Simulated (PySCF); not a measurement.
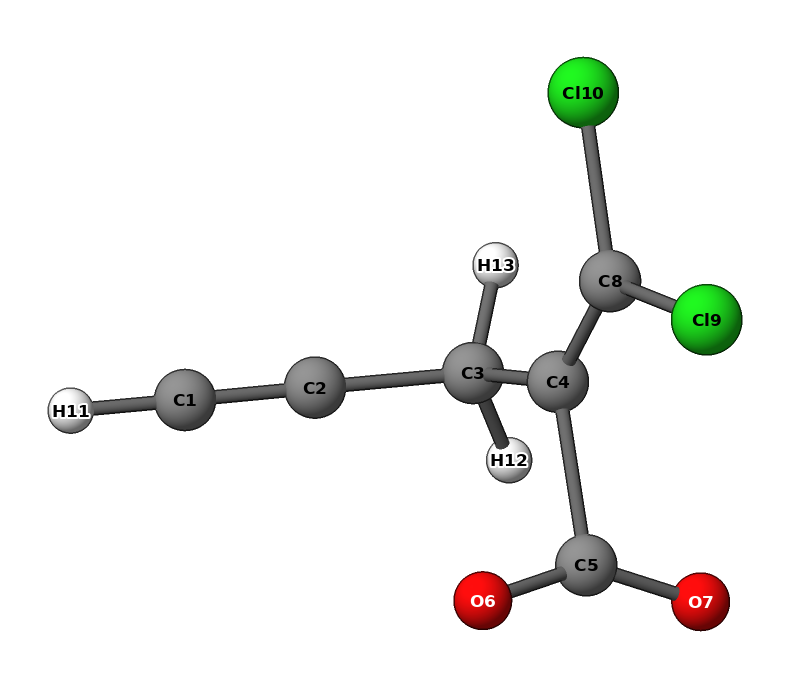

The questions are on Mulliken spin populations. Charge 0, doublet. Computed geometry: GFN2-xTB optimisation. No frequency run is at hand to confirm it as a minimum. Method: UKS B3LYP, pcH-1 on C Cl H O, non-relativistic (PySCF 2.14.0).

Which atom carries the largest spin population?

Answer. C4 (0.48 e).

Which atom has the lowest spin population?

Answer. C8 (−0.07 e); a negative value comes from spin polarisation.

List the Mulliken spin populations.

| atom | value (e) |
| --- | --- |
| C1 | 0.02 |
| C2 | 0.00 |
| C3 | −0.01 |
| C4 | 0.48 |
| C5 | −0.05 |
| O6 | 0.26 |
| O7 | 0.28 |
| C8 | −0.07 |
| Cl9 | 0.01 |
| Cl10 | 0.05 |
| H11 | 0.00 |
| H12 | 0.01 |
| H13 | 0.03 |

Mulliken values depend strongly on the basis set.

Run time: the PySCF run behind this (13 atoms in its input) needed 2.3 min (wall time) on one thread of Arm Neoverse V2, with a peak memory of 1.1 GiB. The host was shared, so the time is rough.
